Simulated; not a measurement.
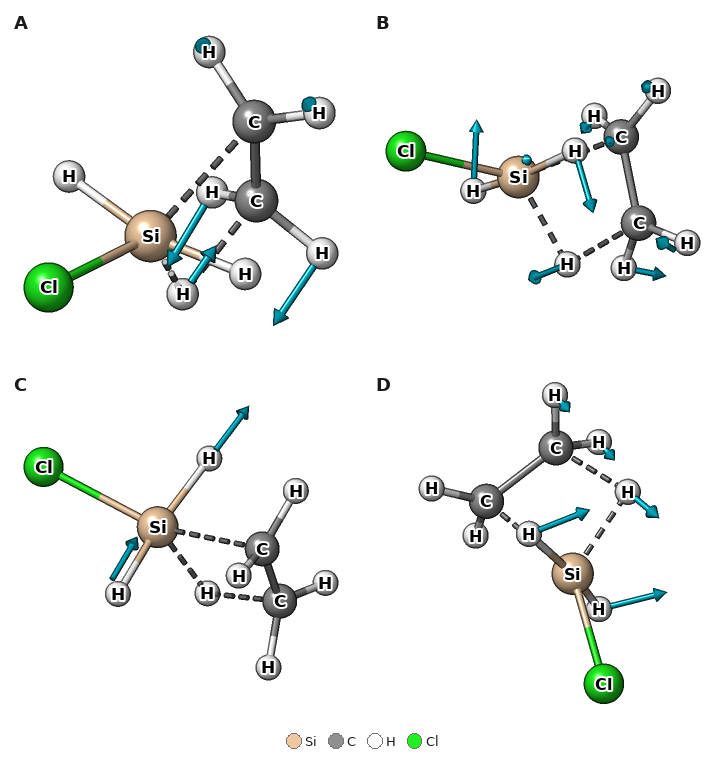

4 normal modes of one molecule or complex, as arrows. Broken sticks mark bonds that form or break. Harmonic vibrations computed with RKS PBE0-D4/def2-TZVP at a stationary point of the same level. It is a saddle point of order 1.

> Match the panels to the wavenumbers 369 cm⁻¹, 772 cm⁻¹, 1150 cm⁻¹, 2263 cm⁻¹.

A: 1150 cm⁻¹
B: 369 cm⁻¹
C: 2263 cm⁻¹
D: 772 cm⁻¹

The PBE0-D4/def2-TZVP vibrational analysis behind this (11 atoms in its input) took 1.9 min of wall time on 4 threads of Arm Neoverse V2. The host was shared, and the program was a development build.
